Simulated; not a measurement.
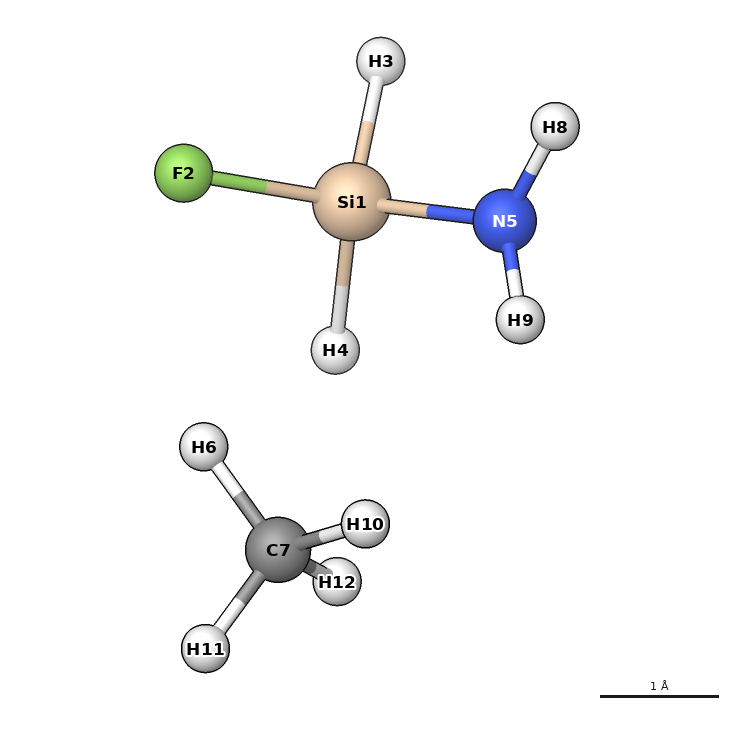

The geometry was computed by an optimisation with PBE0-D4/def2-TZVP. No frequency run is at hand to confirm it as a minimum.

List the bonds and their lengths.

```json
{"bond": "Si1–F2", "length (Å)": "1.606"}
{"bond": "Si1–H3", "length (Å)": "1.480"}
{"bond": "Si1–H4", "length (Å)": "1.479"}
{"bond": "Si1–N5", "length (Å)": "1.695"}
{"bond": "N5–H8", "length (Å)": "1.006"}
{"bond": "N5–H9", "length (Å)": "1.007"}
{"bond": "H6–C7", "length (Å)": "1.090"}
{"bond": "C7–H10", "length (Å)": "1.090"}
{"bond": "C7–H11", "length (Å)": "1.090"}
{"bond": "C7–H12", "length (Å)": "1.091"}
```

The PBE0-D4/def2-TZVP run behind this (12 atoms in its input) took 1.9 min (wall time) on 4 threads of Arm Neoverse V1. The host was shared, so the time is rough. The program was a development build.
